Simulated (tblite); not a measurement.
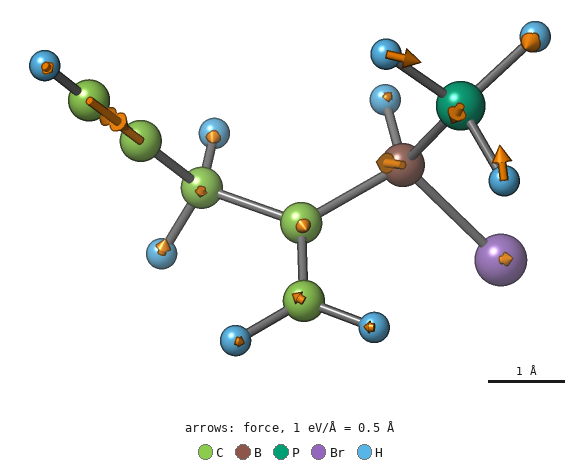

Starting geometry of C₅H₉BBrP with the computed forces as orange arrows. Style: ball-and-stick. Shown at a tilt.

The calculation used GFN2-xTB geometry optimisation, gas phase (tblite 0.8.0). 

### What follows when this structure is relaxed?

It isn't relaxed: the largest force vector, on a C atom, is 1.90 eV/Å. The final displacements have little in common with the starting forces (cosine between the two patterns 0.13). The energy falls by 0.589 eV in 127 geometry steps. An H atom moves most after the best rigid fit: 1.65 Å. Largest moves by element: H 1.65 Å, C 1.13 Å, Br 0.93 Å, P 0.64 Å, B 0.25 Å. Among the contacts that change: Br–P 3.190 → 2.851 Å, B–P 1.895 → 1.942 Å, H–P 1.414 → 1.379 Å, C–C 1.217 → 1.198 Å. Bond angles that change, for instance: B–P–H 110.0° → 130.1°, P–B–Br 109.9° → 92.3°, H–P–H 109.4° → 98.5°. Among other motions, groups turn about C–C by about 50°, B–C by about 35°.

The GFN2-xTB geometry optimisation behind this (17 atoms in its input) needed 1.9 s on one thread of Arm Neoverse N1, with a peak memory of 0.18 GiB. The host was shared with other jobs.
